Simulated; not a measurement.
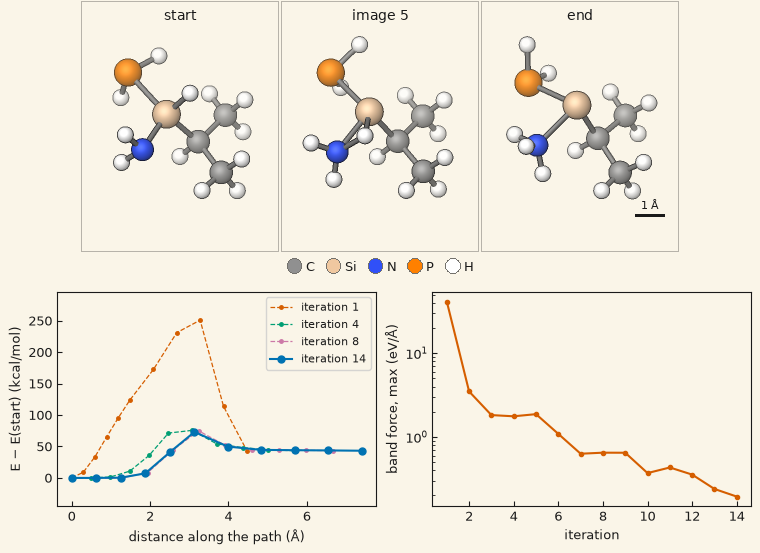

A search for the minimum-energy path of C₃H₁₂NPSi by the nudged elastic band. Images are numbered from 0 (start) to 10 (end). The plot follows the band through its iterations. The picture is a ball-and-stick view, seen from a free direction.

Level of theory: UKS PBE/STO-3G. Run with 9 movable images; climbing image; force threshold 0.05 eV/Å; iteration limit 14; starting path through a guess of the saddle point.

Did the band converge, and can the barrier be trusted?

The result isn't final. The band hadn't converged when the run stopped after 14 iterations. The largest component of the band force went from 42 to 0.19 eV/Å. The barrier read from it is provisional: over the last two iterations the highest image moved from 73.6 kcal/mol to 73.1 kcal/mol. The first iteration put the highest image at 251.0 kcal/mol. The highest point, image 5, lies 73.1 kcal/mol above the start and 29.9 kcal/mol above the end; the end is at +43.3 kcal/mol relative to the start.

Limits of the set-up: STO-3G is a minimal basis, so the numbers are rough.

The run took 13 min on 1 thread of Arm Neoverse V2 (shared host), peak memory 0.14 GiB.
